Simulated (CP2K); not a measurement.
# IPEA1-xTB run of CH6S3Si (SMILES [SiH3]CSSS)

Aim: the vertical ionisation energy of CH6S3Si at IPEA1-xTB, from 2 runs. 

Program for the calculation: CP2K 2026.2.

4 further runs of the same task are left out: 2 that didn't finish, 2 set aside as unsound or not needed.

### 1 The molecule

CH6S3Si has 11 atoms, charge 0, and is taken as a singlet. SMILES: `[SiH3]CSSS`. Geometry: a rough force-field guess. This is one conformer, not always the lowest.

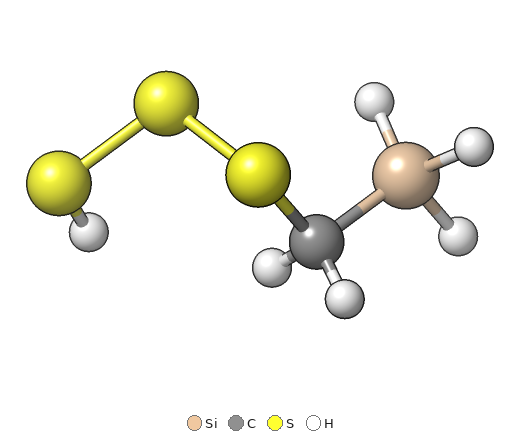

The structure, seen from a chosen angle (silicon light orange, carbon grey, sulfur yellow, hydrogen white).

### 2 A single-point energy at IPEA1-xTB

Contents of calc.inp:

```
&GLOBAL
  PROJECT_NAME calc
  RUN_TYPE ENERGY
  PRINT_LEVEL MEDIUM
&END GLOBAL

&FORCE_EVAL
  METHOD QS
  &DFT
    &QS
      METHOD XTB
      EPS_DEFAULT 1.0E-10
      &XTB
        GFN_TYPE TBLITE
        &TBLITE
          METHOD IPEA1
        &END TBLITE
        CHECK_ATOMIC_CHARGES F
      &END XTB
    &END QS
    &POISSON
      PERIODIC NONE
      POISSON_SOLVER ANALYTIC
    &END POISSON
    &SCF
      SCF_GUESS ATOMIC
      EPS_SCF 1.0E-06
      MAX_SCF 150
      ADDED_MOS 8
      &DIAGONALIZATION
        ALGORITHM STANDARD
      &END DIAGONALIZATION
      &MIXING
        METHOD DIRECT_P_MIXING
        ALPHA 0.4
      &END MIXING
    &END SCF
    &PRINT
      &MOMENTS
        PERIODIC F
        REFERENCE COM
        MAX_MOMENT 1
      &END MOMENTS
      &MO ON
        ENERGIES T
        OCCUPATION_NUMBERS T
        NDIGITS 6
        &EACH
          QS_SCF 0
        &END EACH
        ADD_LAST NUMERIC
      &END MO
      &HIRSHFELD OFF
      &END HIRSHFELD
    &END PRINT
  &END DFT
  &SUBSYS
    &CELL
      ABC 16.8 15.9 17
      PERIODIC NONE
    &END CELL
    &COORD
      UNIT bohr
      Si    -2.6834111     0.8813683     1.7697285
      C      0.2734434     1.5463629     0.1634613
      S      2.7096783    -0.3554575     1.5476857
      S      2.5371463    -3.7650903    -0.2246884
      S      4.4637221    -3.4485612    -3.5099773
      H     -2.6454276     1.5440952     4.4975482
      H     -4.6921900     2.6480732     0.6572467
      H     -3.5744170    -1.6468963     1.3679727
      H      0.2003110     1.2521325    -1.7946729
      H      0.8199522     3.5356776     0.4669513
      H      2.7147806    -2.2994187    -4.9023275
    &END COORD
    &TOPOLOGY
      &CENTER_COORDINATES
      &END CENTER_COORDINATES
    &END TOPOLOGY
  &END SUBSYS
&END FORCE_EVAL
```

Started as:

```bash
OMP_NUM_THREADS=1 cp2k.psmp -i calc.inp > calc.out 2>&1
```

Output:

```text
CP2K| version string:                                       CP2K version 2026.2
[...]
 GLOBAL| Method name                                                        CP2K
[...]
 GLOBAL| Run type                                                         ENERGY
[...]
                             - Atoms:                                         11
[...]
                             - Spherical basis functions:                     53
[...]
 Number of electrons:                                                         32
[...]
  *** SCF run converged in    13 steps ***
[...]
  Fermi energy:                                                -0.30171628060946
[...]
 TB_DIPOLE| Moment [Debye]         -0.03756318       0.85923340      -1.16576023
 TB_DIPOLE| Derivative [a.u.]       0.00000000       0.00000000       0.00000000
[...]
 ENERGY| Total FORCE_EVAL ( QS ) energy [hartree]            -18.972703566649511
[...]
```

Run time: 0.46 s. Hardware: 1 thread of Arm Neoverse N1, shared host; peak memory 0.14 GiB.

### 3 The doublet cation, same level

Contents of gas.inp:

```
&GLOBAL
   PROJECT gas
   RUN_TYPE ENERGY
   PRINT_LEVEL MEDIUM
&END GLOBAL

&FORCE_EVAL
   METHOD Quickstep
   &DFT
      CHARGE 1
      MULTIPLICITY 2
      UNRESTRICTED_KOHN_SHAM T
      &QS
         METHOD XTB
         EPS_DEFAULT 1.0E-10
         &XTB
            GFN_TYPE TBLITE
            &TBLITE
               METHOD IPEA1
            &END TBLITE
            CHECK_ATOMIC_CHARGES F
         &END XTB
      &END QS
      &POISSON
         PERIODIC NONE
         POISSON_SOLVER ANALYTIC
      &END POISSON
      &SCF
         SCF_GUESS ATOMIC
         EPS_SCF 1.0E-06
         MAX_SCF 150
         ADDED_MOS 4
         &DIAGONALIZATION
            ALGORITHM STANDARD
         &END DIAGONALIZATION
         &MIXING
            METHOD DIRECT_P_MIXING
            ALPHA 0.4
         &END MIXING
      &END SCF
      &PRINT
         &MOMENTS
            PERIODIC F
            REFERENCE COM
            MAX_MOMENT 1
         &END MOMENTS
         &MO ON
            ENERGIES T
            OCCUPATION_NUMBERS T
            NDIGITS 6
            &EACH
               QS_SCF 0
            &END EACH
            ADD_LAST NUMERIC
         &END MO
         &HIRSHFELD OFF
         &END HIRSHFELD
      &END PRINT
   &END DFT
   &SUBSYS
      &CELL
         ABC [angstrom] 16.8 15.9 17
         PERIODIC NONE
      &END CELL
      &COORD
         UNIT bohr
         Si    -2.6834111     0.8813683     1.7697285
         C      0.2734434     1.5463629     0.1634613
         S      2.7096783    -0.3554575     1.5476857
         S      2.5371463    -3.7650903    -0.2246884
         S      4.4637221    -3.4485612    -3.5099773
         H     -2.6454276     1.5440952     4.4975482
         H     -4.6921900     2.6480732     0.6572467
         H     -3.5744170    -1.6468963     1.3679727
         H      0.2003110     1.2521325    -1.7946729
         H      0.8199522     3.5356776     0.4669513
         H      2.7147806    -2.2994187    -4.9023275
      &END COORD
      &TOPOLOGY
         &CENTER_COORDINATES
         &END CENTER_COORDINATES
      &END TOPOLOGY
   &END SUBSYS
&END FORCE_EVAL
```

Started as:

```bash
OMP_NUM_THREADS=1 cp2k.psmp -i gas.inp > gas.out 2>&1
```

Output:

```text
CP2K| version string:                                       CP2K version 2026.2
[...]
 GLOBAL| Method name                                                        CP2K
[...]
 GLOBAL| Run type                                                         ENERGY
[...]
                             - Atoms:                                         11
[...]
                             - Spherical basis functions:                     53
[...]
 Number of electrons:                                                         16
[...]
  *** SCF run converged in    19 steps ***
[...]
  Fermi energy:                                                -0.56625883836313
[...]
 TB_DIPOLE| Moment [Debye]         -1.47577349       2.39101089      -0.98602367
 TB_DIPOLE| Derivative [a.u.]       0.00000000       0.00000000       0.00000000
[...]
 ENERGY| Total FORCE_EVAL ( QS ) energy [hartree]            -18.489133198363419
[...]
```

It took 0.52 s on 1 thread of Arm Neoverse N1, shared host; peak memory 0.14 GiB.

### 4 Results

Level: IPEA1-xTB.

```
                                                  quantity         value
                             singlet CH6S3Si: total energy  -18.97270 Eh
singlet CH6S3Si: dipole moment (from atomic charges alone)        1.45 D
                              singlet CH6S3Si: HOMO energy     -10.98 eV
                              singlet CH6S3Si: LUMO energy      -7.33 eV
                            singlet CH6S3Si: HOMO–LUMO gap       3.65 eV
                              doublet cation: total energy  -18.48913 Eh
        doublet cation: HOMO energy (highest over α and β)     -15.51 eV
         doublet cation: LUMO energy (lowest over α and β)     -15.32 eV
        vertical ionisation energy (to the doublet cation)     13.159 eV
```

Removing an electron at fixed nuclei costs 13.16 eV (303 kcal/mol). No empirical shift is applied, and without it xTB methods put this difference several eV too high. The dipole (singlet CH6S3Si) comes from point charges on the atoms alone, without atomic dipoles, so it is partial.
